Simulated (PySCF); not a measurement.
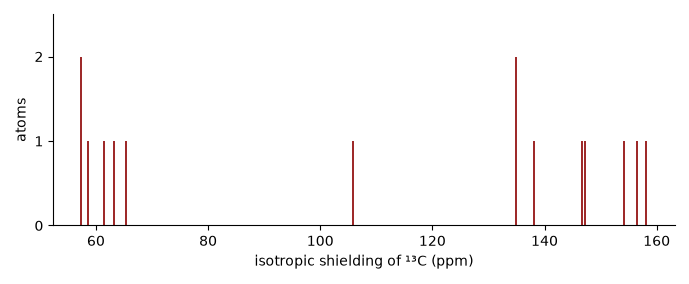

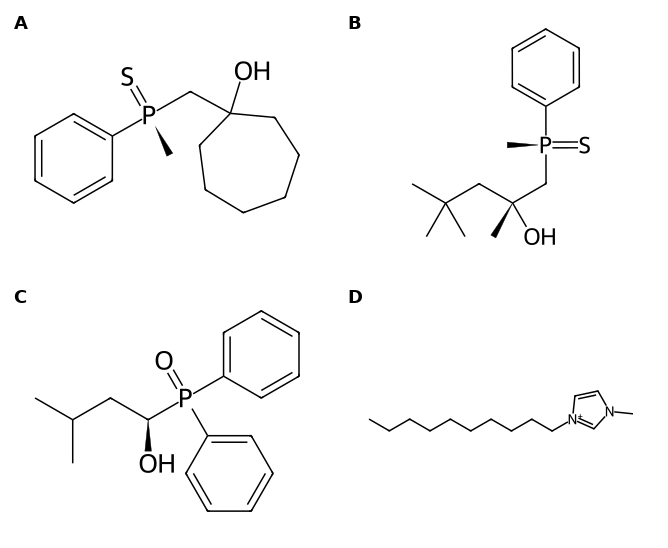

The sticks are computed shieldings of one of the molecules, for one fixed geometry (GFN2-xTB) with near-equal lines merged to their mean. Low shielding means a high chemical shift. Method: GIAO KT3/pcSseg-1 NMR shielding, non-relativistic, gas phase (PySCF 2.14.0).

Question: Which molecule gives this pattern?

Answer: A, `C[P@@](=S)(CC1(O)CCCCCC1)c1ccccc1`. Its 15 C atoms give lines at 57.4 (2 atoms), 58.5, 61.3, 63.3, 65.4, 105.9, 134.9 (2 atoms), 138.1, 146.7, 147.2, 154.1, 156.5, 158.1 ppm.

The geometry is semi-empirical. Around P such bond lengths and angles can be off by a tenth of an ångström or more and by several degrees, and values that hang on the shape move with them.

Timing: 4 timed runs behind this (KT3/pcSseg-1 NMR shielding; inputs of 41 to 43 atoms) took 34 to 73 s of wall time each, on one thread of various Arm Neoverse and Intel Xeon processors. The hosts were shared, so the times are rough.
